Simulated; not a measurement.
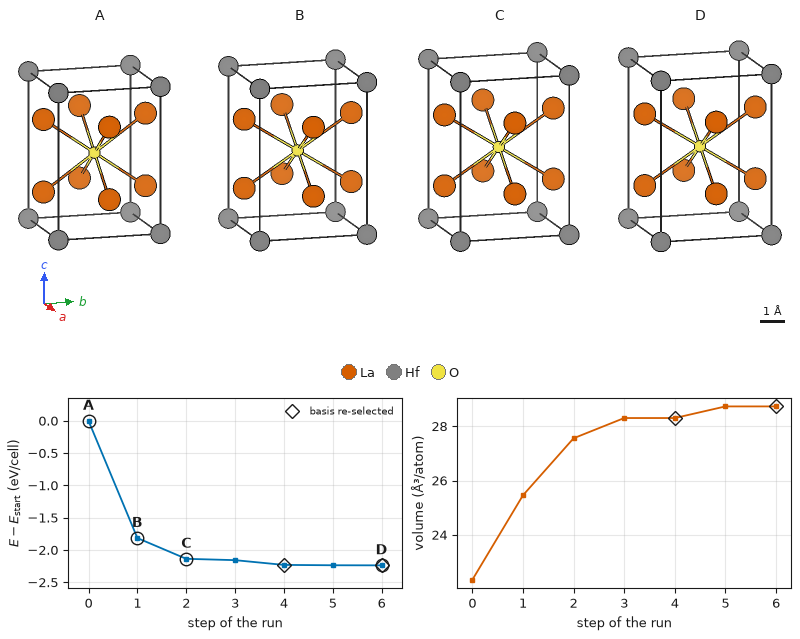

Frames of a relaxation of crystalline La$_{4}$HfO (a generated structure, set up in P4/mmm) (coarse preliminary run), marked on the history of the run. The picture is a ball-and-stick view of the cell of the calculation, seen slightly off an axis.

Theory: DFT PBE, scalar-relativistic, plane waves, PAW.

The input:
```yaml
crystal:
  lattice:
    - [4.55827757, 0.0, 0.0]
    - [0.0, 4.55827757, 0.0]
    - [0.0, 0.0, 6.45282255]
  atoms:
    - { symbol: La, position: [0.5, 0.0, 0.74646699] }
    - { symbol: La, position: [0.0, 0.5, 0.25353301] }
    - { symbol: La, position: [0.5, 0.0, 0.25353301] }
    - { symbol: La, position: [0.0, 0.5, 0.74646699] }
    - { symbol: Hf, position: [0.0, 0.0, 0.0] }
    - { symbol: O, position: [0.5, 0.5, 0.5] }
basis:
  ecutwfc: 420
kpoints:
  mp_grid: { grid: [4, 4, 4] }
hamiltonian:
  xc: pbe
scf:
  occupations: { method: gaussian, width: 0.1 }
  lower_state_search: "off"
output:
  forces: true
  stress: true
  eigenvalues: true
relax:
  adjacent_minimum: "off"
  f_tol: 0.04
  max_steps: 70
  cell: { stress_tol: 0.4 }
```

Launched with:
```bash
dft run input.yaml --threads 1 --pin off --max-ram 2560MiB --backend cpu --events-out ev --progress --plain --runs-dir out
```

Question: Describe the path.

Answer: The energy falls by 2.236 eV per cell of the calculation in 4 accepted moves (6 points after the start). Largest force component: 1.7 eV/Å at the start, 0.0014 eV/Å at the end. The pressure goes from 17.89 to 0.10 GPa. The SCF was repeated twice at an unchanged geometry on a basis and grid sized afresh for the cell, which shifted the energy by 73.7 meV per cell of the calculation at most. The largest moves relative to the cell, 0.17 Å, are those of La1, La2, La3 and La4. La1 goes along −c. O and Hf stay in place. The drawn cell changes as follows: a = b 4.558 → 4.940 Å (+8.4 %), c 6.453 → 7.064 Å (+9.5 %); the volume changes by +28.6 %. Some distances before and after: La1–La3 3.272 → 3.920 Å, La1–Hf5 2.806 → 3.153 Å, La1–La4 3.223 → 3.493 Å, La1–O6 2.779 → 2.928 Å. Bond angles that change, for instance: O6–La2–O6 110.2° → 115.1°. The space group stays P4/mmm (No. 123). The run took 35 s on 1 thread of AMD EPYC 9R45 96-Core Processor (Zen 5), on a shared host, peak memory 0.55 GiB. Energy changes below include the shifts from bases selected anew. From step 0 to 1: La atoms move most (0.13 Å), volume +13.9 %, energy −1.814 eV per cell of the calculation. From step 1 to 2: La atoms move most (0.03 Å), volume +8.3 %, energy −0.321 eV per cell of the calculation. From step 2 to 6: volume +4.3 %, energy −0.101 eV per cell of the calculation.

| step | E − E(0), meV/atom | largest force component, eV/Å | pressure, GPa | volume, Å³/atom | note |
| --- | --- | --- | --- | --- | --- |
| 0 | 0.00 | 1.6651 | 17.89 | 22.346 |  |
| 1 | -302.31 | 0.1383 | 6.38 | 25.458 |  |
| 2 | -355.86 | 0.0206 | 1.51 | 27.558 |  |
| 3 | -359.32 | 0.0068 | 0.15 | 28.304 |  |
| 4 | -371.60 | 0.0064 | 0.75 | 28.304 | same geometry, new basis |
| 5 | -372.49 | 0.0010 | 0.10 | 28.731 |  |
| 6 | -372.73 | 0.0014 | 0.10 | 28.731 | same geometry, new basis |
